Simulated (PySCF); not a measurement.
# One shape, several levels: SiClF2 (SMILES F[Si](F)Cl)

We compute a comparison of 6 runs (UB2PLYP/STO-3G, UB3LYP/STO-3G, UMP2/STO-3G, NEVPT2(3,3)/STO-3G, UCISD/STO-3G, ROCCSD(T)/STO-3G) of SiClF2. The job is set up through a Python script.

The results are computed with PySCF 2.14.0.

6 further runs of the same task are left out: 2 that didn't finish, 4 set aside as unsound or not needed.

## (1) The structure to begin with

The species is SiClF2 (4 atoms), meant as a doublet with charge 0. SMILES: `F[Si](F)Cl`. The F1–Si2 distance was set to 4.437 Å, away from the relaxed value. At this shape a bond of the SMILES string is far longer than usual.

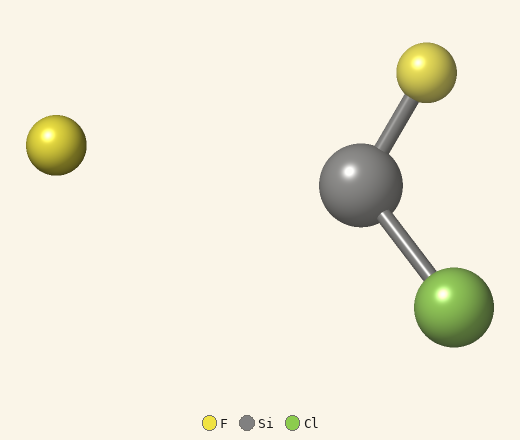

The structure, seen from a chosen angle (fluorine yellow, silicon grey, chlorine green).

## (2) The energy at UB2PLYP/STO-3G (run 1)

calc.py

```python
from pyscf import gto, dft, mp

system = gto.M(
    atom='''
F        3.264830       0.930912       2.712689
Si       0.221200      -0.316500      -0.265700
F       -0.871800      -1.157400       0.514900
Cl      -0.657600       1.344900      -1.047300
''',
    basis='sto-3g',
    spin=1,
    verbose=4,
    max_memory=1860,
)

mf = dft.UKS(system, xc='0.53*HF + 0.47*B88, 0.73*LYP')
mf.grids.level = 5
mf.conv_tol = 1e-10
mf.kernel()
if not mf.converged:
    mf = mf.newton().run(mf.mo_coeff, mf.mo_occ)

pt = mp.MP2(mf, frozen=12).run()
energy = mf.e_tot + 0.27 * pt.e_corr
print('PT2 part  %.8f' % (0.27 * pt.e_corr))
print('E(%s) = %.9f' % ('B2PLYP', energy))
```

Run with:

```sh
$ OMP_NUM_THREADS=1 python calc.py
```

The log of the run:

```text
PySCF version 2.14.0

[... 55 lines left out ...]
WARN: HOMO -0.281695415296092 >= LUMO -0.281695415296091
[... 28 lines left out ...]
WARN: beta  nocc = 24  HOMO -0.0546781285209516 >= LUMO -0.0546535631428593
[... 1 line left out ...]
WARN: HOMO -0.0546535994875916 >= LUMO -0.0546535631428593
[... 106 lines left out ...]
converged SCF energy = -937.507450397075  <S^2> = 0.75000005  2S+1 = 2
[... 1 line left out ...]
******** <class 'pyscf.mp.ump2.UMP2'> ********
nocc = (np.int64(13), np.int64(12)), nmo = (16, 16)
frozen orbitals 12
E(UMP2) = -937.598022356649  E_corr = -0.0905719595738652
E(SCS-UMP2) = -937.598441913009  E_corr = -0.0909915159337536
E_corr(same-spin) = -0.0204171179479437
E_corr(oppo-spin) = -0.0701548416259214
PT2 part  -0.02445443
E(B2PLYP) = -937.531904826
```

Run time: 16 s. Hardware: 1 thread of AMD EPYC 7R43 (Zen 3), shared host; peak memory 0.23 GiB.

## (3) A single-point energy at UB3LYP/STO-3G (run 2)

job.py

```python
from pyscf import gto, dft

mol = gto.M(
    atom='''
F      6.169635     1.759169     5.126239
Si     0.418007    -0.598098    -0.502100
F     -1.647463    -2.187169     0.973020
Cl    -1.242684     2.541493    -1.979110
''',
    basis='sto-3g',
    verbose=4,
    unit='bohr',
    max_memory=1860,
    spin=1,
)

ks = dft.UKS(mol)
ks.xc = 'b3lyp'
ks.conv_tol = 1e-10
ks.grids.level = 5
ks.kernel()
if not ks.converged:
    ks = ks.newton().run(ks.mo_coeff, ks.mo_occ)

etot = ks.e_tot
print('E = %.10f Eh' % etot)
```

Run with:

```sh
$ OMP_NUM_THREADS=1 python job.py
```

The log of the run:

```text
PySCF version 2.14.0

[... 94 lines left out ...]
WARN: beta  nocc = 24  HOMO -0.039291927829529 >= LUMO -0.0392744076720748
[... 10 lines left out ...]
WARN: beta  nocc = 24  HOMO 0.0417111784648657 >= LUMO 0.0422152251194505
[... 104 lines left out ...]
converged SCF energy = -938.00712712296  <S^2> = 0.75000019  2S+1 = 2.0000002
E = -938.0071271230 Eh
```

It took 22 s on 1 thread of AMD EPYC 7R43 (Zen 3), shared host; peak memory 0.23 GiB.

Runs 3 to 4 aren't shown in full; the table further down has their settings and results.

## (4) The energy at UCISD/STO-3G (run 5)

start.xyz

```xyz
4
ClF2Si
F      3.264830     0.930912     2.712689
Si     0.221200    -0.316500    -0.265700
F     -0.871800    -1.157400     0.514900
Cl    -0.657600     1.344900    -1.047300
```

calc.py

```python
from pyscf import gto, scf, ci

molecule = gto.M(
    atom='start.xyz',
    verbose=3,
    max_memory=1860,
    charge=0,
    spin=1,
    basis='sto-3g',
)

hf = scf.UHF(molecule)
hf.conv_tol = 1e-10
hf.kernel()
if not hf.converged:
    hf = hf.newton().run(hf.mo_coeff, hf.mo_occ)

cisd = ci.CISD(hf, frozen=12)
cisd.kernel()
e_final = cisd.e_tot
print(f'total energy: {e_final:.8f} hartree')
```

Run with:

```sh
$ OMP_NUM_THREADS=1 python calc.py
```

The log of the run:

```text
WARN: HOMO 0.165115814099283 >= LUMO 0.165119719948252

converged SCF energy = -936.246782507432  <S^2> = 0.75000002  2S+1 = 2
E(UCISD) = -936.3135077936664  E_corr = -0.06672528623475227
total energy: -936.31350779 hartree
```

It took 1.2 s on 1 thread of AMD EPYC 7R43 (Zen 3), shared host; peak memory 0.1 GiB.

## (5) A single-point energy at ROCCSD(T)/STO-3G (run 6)

run.py

```python
from pyscf import gto, cc

system = gto.M(
    atom='F 3.264830 0.930912 2.712689; Si 0.221200 -0.316500 -0.265700; F -0.871800 -1.157400 0.514900; Cl -0.657600 1.344900 -1.047300',
    verbose=3,
    spin=1,
    max_memory=1860,
    charge=0,
    basis='sto-3g',
)

hf = system.ROHF()
hf.conv_tol = 1e-10
hf.kernel()
if not hf.converged:
    hf = hf.newton().run(hf.mo_coeff, hf.mo_occ)

mycc = cc.CCSD(hf, frozen=12)
mycc.kernel()
e_t = mycc.ccsd_t()
etot = mycc.e_tot + e_t
print('E(%s) = %.9f' % ('CCSD(T)', etot))
```

Run with:

```sh
$ OMP_NUM_THREADS=1 python run.py
```

The log of the run:

```text
SCF not converged.
SCF energy = -936.2467815412
converged SCF energy = -936.246788560052

WARN: RCCSD method does not support ROHF method. ROHF object is converted to UHF object and UCCSD method is called.

E(UCCSD) = -936.313850756854  E_corr = -0.06706219680231715
UCCSD(T) correction = -0.00631839651821163
E(CCSD(T)) = -936.320169153
```

Wall time 1.4 s (1 thread of AMD EPYC 7R43 (Zen 3), shared host); peak memory 0.11 GiB.

## (6) All runs side by side

| run | level | frozen core orbitals | integration grid | energy (Eh) | dipole moment (D) of the reference | HOMO energy (eV) | LUMO energy (eV) | wall time |
| --- | --- | --- | --- | --- | --- | --- | --- | --- |
| 1 | UB2PLYP/STO-3G | 12 | 5 | -937.531905 | 2.45 | -5.44 | 2.87 | 16 s |
| 2 | UB3LYP/STO-3G | – | 5 | -938.007127 | 2.41 | -4.06 | -0.11 | 22 s |
| 3 | UMP2/STO-3G | 12 | – | -936.302504 | 2.51 | -7.34 | 5.34 | 1.2 s |
| 4 | NEVPT2(3,3)/STO-3G | – | – | -936.306513 | 2.51 | – | – | 2.3 s |
| 5 | UCISD/STO-3G | 12 | – | -936.313508 | 2.51 | -7.34 | 5.34 | 1.2 s |
| 6 | ROCCSD(T)/STO-3G | 12 | – | -936.320169 | 2.51 | – | – | 1.4 s |

## (7) Outcome

| quantity | value |
| --- | --- |
| run 6: total energy | -936.32017 Eh |
| run 6: dipole moment (Hartree–Fock density) | 2.51 D |
| run 6: correlation energy (12 core orbitals frozen) | -73.4 mEh |
| run 6: (T) correction | -6.32 mEh |
| run 6: ⟨S²⟩ of the reference determinant | 0.750 |
| run 6: T1 diagnostic | 0.016 |

Totals of different functionals can't be ranked against each other. In runs 1, 2, 3, 4, 5, 6 the basis is minimal, so the values are rough. All runs together took 43 s, the longest 22 s.
